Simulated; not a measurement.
# BN(110) slabs: ionisation potential against thickness (PBEsol, PAW set soft_1)

How thick must BN(110) slabs be for steady band edges?

All values are computed: unnamed code, PBEsol, plane waves, PAW set soft_1, scalar-relativistic unless marked; slabs or sheets with vacuum, the vacuum level from the planar mean of the electrostatic potential. 1×1 cells on a fixed bulk lattice, relaxed; L is the slab's thickness including one mean plane spacing.

| L (Å) | planes | ionisation potential (eV) | affinity (eV) | gap (eV) |
| --- | --- | --- | --- | --- |
| 6.4 | 5 | 6.55 | 4.44 | 2.11 |
| 8.9 | ? | ? | ? | ? |
| 11.5 | 9 | 6.70 | 4.31 | 2.39 |
| 14 | 11 | 6.72 | 4.31 | 2.41 |
| 19.1 | 15 | 6.73 | 4.29 | 2.44 |

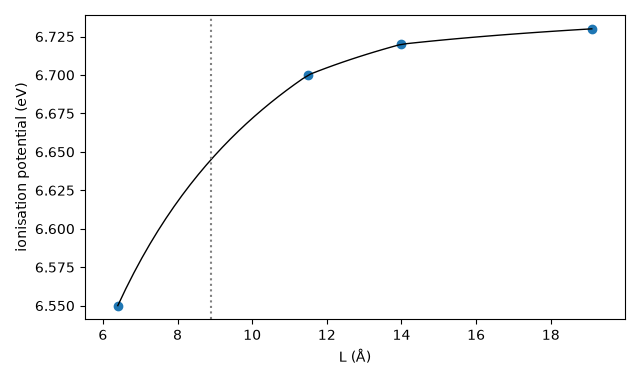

The shown rows (points), the fit (line) and the place of the withheld row (dotted).

**Fit.** The values drift one way, so interpolate between the two neighbouring rows in 1/L. The withheld thickness lies (1/6.4 − 1/8.9) / (1/6.4 − 1/11.5) = 0.63 of the way from the thinner to the thicker. The gap goes from 2.11 to 2.44 eV, so it doesn't close as confined bulk bands would. In the thickest slab the valence top (31 % in the top region, 5 % in the middle) and the lowest empty level (44 % in the top region, 0 % in the middle) keep to the faces, so a surface state forms that edge.

**The withheld row.** The prediction is 6.55 + 0.63 × (6.70 − 6.55) = 6.65 eV. The run gave planes 7, ionisation potential 6.67 eV, affinity 4.48 eV, gap 2.19 eV. The miss in ionisation potential is +0.02 eV, small against the step between those rows. The mean of the shown rows would have missed by +0.00 eV.

Kohn–Sham gaps are too small, so the affinities are too large and the ionisation potentials usually too small; differences between like compounds are more trustworthy than the values.

Wall times in the study that this comes from, which may hold more runs than are used here (PBEsol, BN, cutoff 420 eV), all on 4 threads of Intel Xeon at 2.50GHz (Skylake/Cascade Lake), shared host:

| run | atoms | k-mesh | wall time |
| --- | --- | --- | --- |
| relaxation of atoms | 10 | 8×6×1 | 42 s |
| SCF, states at listed k-points and DOS | 10 | 10×8×1 | 30 s |
| relaxation of atoms | 14 | 8×6×1 | 64 s |
| SCF, states at listed k-points and DOS | 14 | 10×8×1 | 42 s |
| relaxation of atoms | 18 | 8×6×1 | 96 s |
| SCF, states at listed k-points and DOS | 18 | 10×8×1 | 69 s |
| relaxation of atoms | 22 | 8×6×1 | 2 min |
| SCF, states at listed k-points and DOS | 22 | 10×8×1 | 77 s |
| relaxation of atoms | 30 | 8×6×1 | 3 min |
| SCF, states at listed k-points and DOS | 30 | 10×8×1 | 2.2 min |
